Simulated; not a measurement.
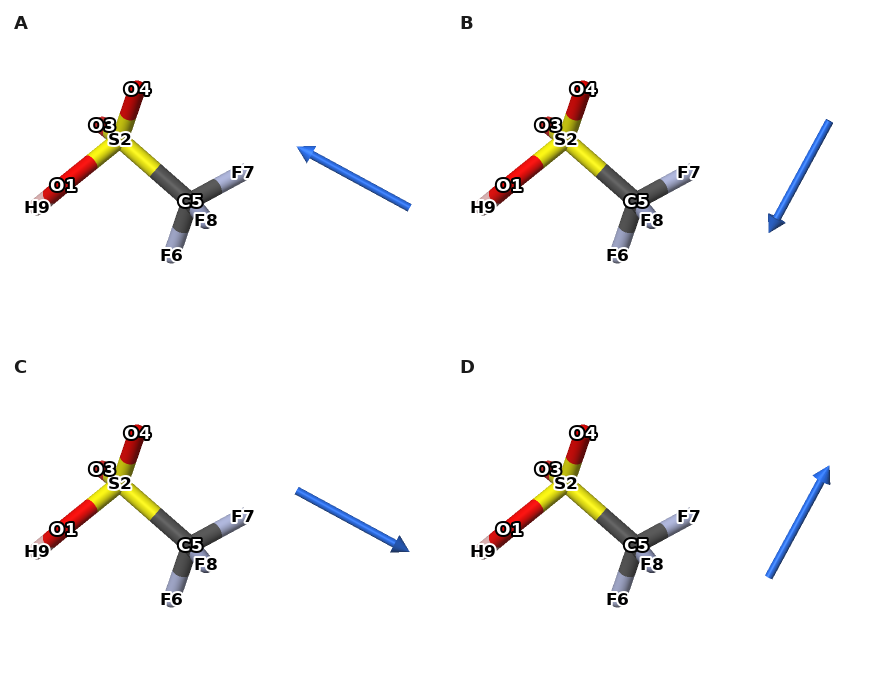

The same molecule four times, each with an arrow. The geometry was computed by an optimisation with PBE0-D4/def2-TZVP. No frequency run is at hand to confirm it as a minimum. Method: RKS PBE0-D4/def2-TZVP.

Which arrow points along the dipole moment, from the negative to the positive end?

Answer. B. The dipole moment is 2.81 D; it points from the side of O4 to the side of H9 (the outermost atoms at the two ends).

Time and hardware: the PBE0-D4/def2-TZVP relaxation behind this (9 atoms in its input) took 11 s on one NVIDIA H100 GPU, with 6 threads (processor not recorded). The GPU was shared, and the program was a development build.
